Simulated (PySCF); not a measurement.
# MP2/STO-3G run of MgO (SMILES [O]=[Mg])

What is the vertical ionisation energy of MgO at MP2/STO-3G? The job is set up through a Python script.

The calculation is run with PySCF 2.14.0.

7 further runs of the same task are left out: 7 set aside as unsound or not needed.

### Step 1. Starting point

MgO has 2 atoms, charge 0, and is taken as a singlet. As SMILES, `[O]=[Mg]`. The shape comes from GFN2-xTB, which is rough for such elements, and wasn't checked as a minimum.

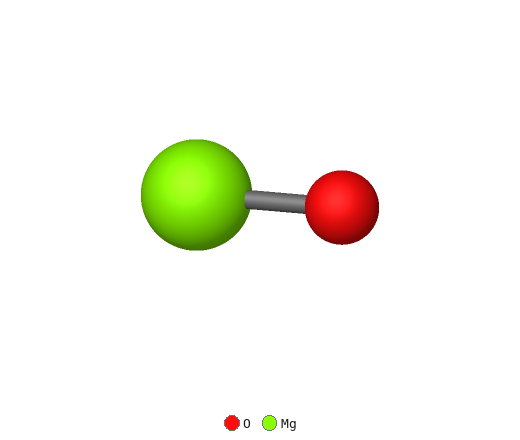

Viewed from a chosen angle; oxygen red, magnesium green.

### Step 2. The energy at MP2/STO-3G

File mol.xyz:

```xyz
2

O      0.000000     0.000000     0.000000
Mg     0.000000     0.000000     1.641970
```

File job.py:

```python
from pyscf import gto, mp

mol = gto.Mole()
mol.atom = 'mol.xyz'
mol.max_memory = 1860
mol.verbose = 3
mol.spin = 0
mol.basis = 'sto-3g'
mol.build()

mf = mol.RHF()
mf.conv_tol = 1e-10
mf.kernel()
if not mf.converged:
    mf = mf.newton().run(mf.mo_coeff, mf.mo_occ)

pt = mp.MP2(mf, frozen=2).run()
e_final = pt.e_tot
print('Final energy', e_final)
```

The run is started by

```sh
OMP_NUM_THREADS=1 python job.py
```

What it wrote:

```text
converged SCF energy = -270.769324227381
E(RMP2) = -270.872942916066  E_corr = -0.103618688684987
E(SCS-RMP2) = -270.874496123316  E_corr = -0.105171895935155
Final energy -270.87294291606554
```

Wall time 0.89 s (1 thread of Intel Xeon Platinum 8259CL at 2.50GHz (Skylake/Cascade Lake), shared host); peak memory 0.12 GiB.

### Step 3. The doublet cation, same level

File job.py:

```python
from pyscf import gto, mp

mol = gto.M(
    atom='''
O      0.000000     0.000000     0.000000
Mg     0.000000     0.000000     3.102874
''',
    verbose=3,
    spin=1,
    unit='bohr',
    charge=1,
    max_memory=1860,
    basis='sto-3g',
)

myscf = mol.UHF()
myscf.conv_tol = 1e-10
myscf.kernel()
if not myscf.converged:
    myscf = myscf.newton().run(myscf.mo_coeff, myscf.mo_occ)

pt = mp.MP2(myscf, frozen=2).run()
e_tot = pt.e_tot
print(f'total energy: {e_tot:.8f} hartree')
```

The run is started by

```sh
OMP_NUM_THREADS=1 python job.py
```

What it wrote:

```text
converged SCF energy = -270.777171134353  <S^2> = 0.83375865  2S+1 = 2.0820746
E(UMP2) = -270.8204679037  E_corr = -0.0432967693475817
E(SCS-UMP2) = -270.82038851846  E_corr = -0.0432173841068865
total energy: -270.82046790 hartree
```

Run time: 1.1 s. Hardware: 1 thread of Intel Xeon Platinum 8259CL at 2.50GHz (Skylake/Cascade Lake), shared host; peak memory 0.12 GiB.

### Step 4. Summary of results

At MP2/STO-3G, 2 core orbitals frozen:

| quantity | value |
| --- | --- |
| singlet MgO: total energy | -270.87294 Eh |
| singlet MgO: dipole moment (Hartree–Fock density) | 5.22 D |
| singlet MgO: HOMO energy (Hartree–Fock orbitals) | -3.12 eV |
| singlet MgO: LUMO energy (Hartree–Fock orbitals) | 8.16 eV |
| singlet MgO: HOMO–LUMO gap (Hartree–Fock orbitals) | 11.28 eV |
| singlet MgO: correlation energy (2 core orbitals frozen) | -103.6 mEh |
| doublet cation: total energy | -270.82047 Eh |
| doublet cation: HOMO energy (Hartree–Fock orbitals) (highest over α and β) | -13.51 eV |
| doublet cation: LUMO energy (Hartree–Fock orbitals) (lowest over α and β) | -1.60 eV |
| doublet cation: correlation energy (2 core orbitals frozen) | -43.3 mEh |
| doublet cation: ⟨S²⟩ of the reference determinant | 0.834 |
| vertical ionisation energy (to the doublet cation), in doubt | 1.428 eV |

Removing an electron at fixed nuclei costs 1.43 eV (138 kJ/mol). This value lies far from the orbital energy or is too small for a neutral ground state: the hole may sit in another orbital, or the first species is not in its lowest state. In a minimal basis such a difference can be off by several eV, whatever the method.
